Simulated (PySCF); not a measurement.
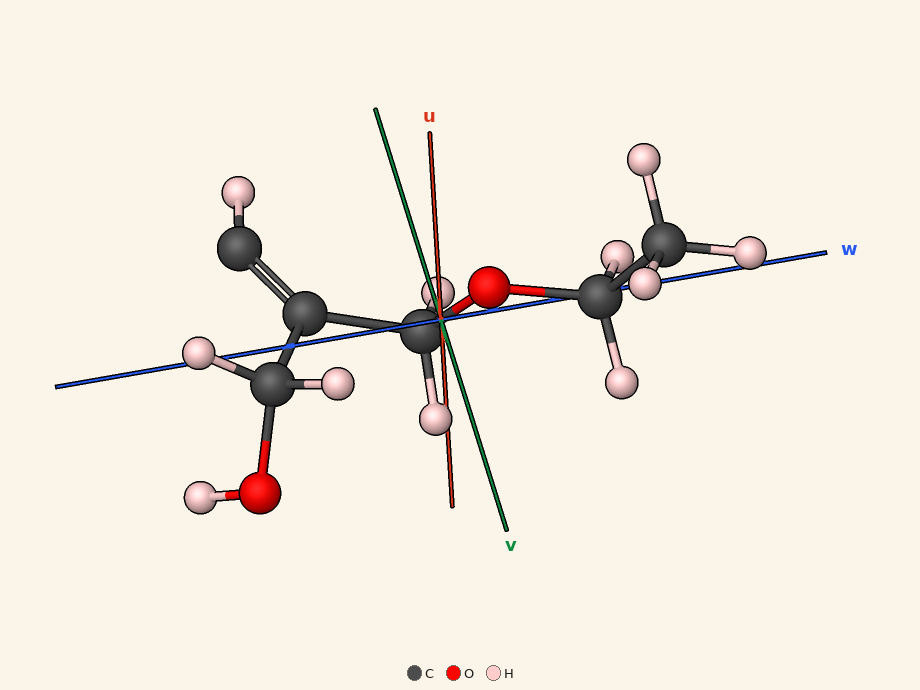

The lines u, v and w are the principal axes of the g tensor. Charge 0, doublet. The computed structure is the end point of a GFN2-xTB optimisation. No frequency run is at hand to confirm it as a minimum. Properties computed with UKS B3LYP, pcH-1 on C H O, non-relativistic, mean-field spin-orbit, GIAO (PySCF 2.14.0).

Along which axis does g lie farthest from the free-electron value?

Answer. Along v: the shift is −529 ppm.

Give the principal values and shifts.

| axis | g | shift (ppm) |
| --- | --- | --- |
| u | 2.00257 | 252 |
| v | 2.00179 | −529 |
| w | 2.00226 | −62 |

The PySCF run behind this (19 atoms in its input) took 1.8 min on one thread of Arm Neoverse V1, with a peak memory of 1.1 GiB. The host was shared with other jobs.
